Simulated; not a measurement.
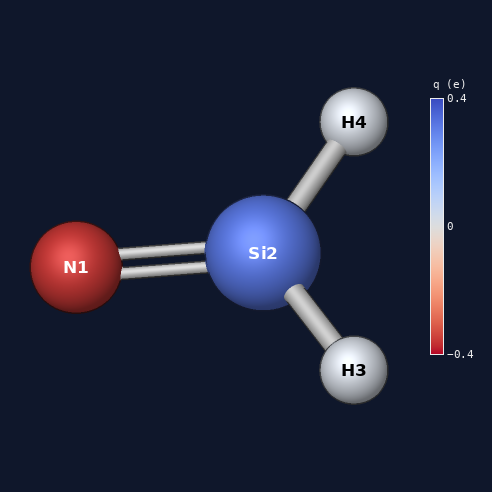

Atoms are coloured by their Mulliken charges. State: neutral, doublet. Computed geometry: PBE0-D4/def2-TZVP optimisation. No frequency run is at hand to confirm it as a minimum. Method: UKS PBE0-D4/def2-TZVP.

List the Mulliken charges.

```json
{"atom": "N1", "value (e)": "−0.36"}
{"atom": "Si2", "value (e)": "0.32"}
{"atom": "H3", "value (e)": "0.02"}
{"atom": "H4", "value (e)": "0.02"}
```

Mulliken values depend strongly on the basis set and can even reverse the polarity of a bond.

Time and hardware: the PBE0-D4/def2-TZVP relaxation behind this (4 atoms in its input) took 10 s on 2 threads of Arm Neoverse V1. The host was shared with other jobs. The program was a development build.
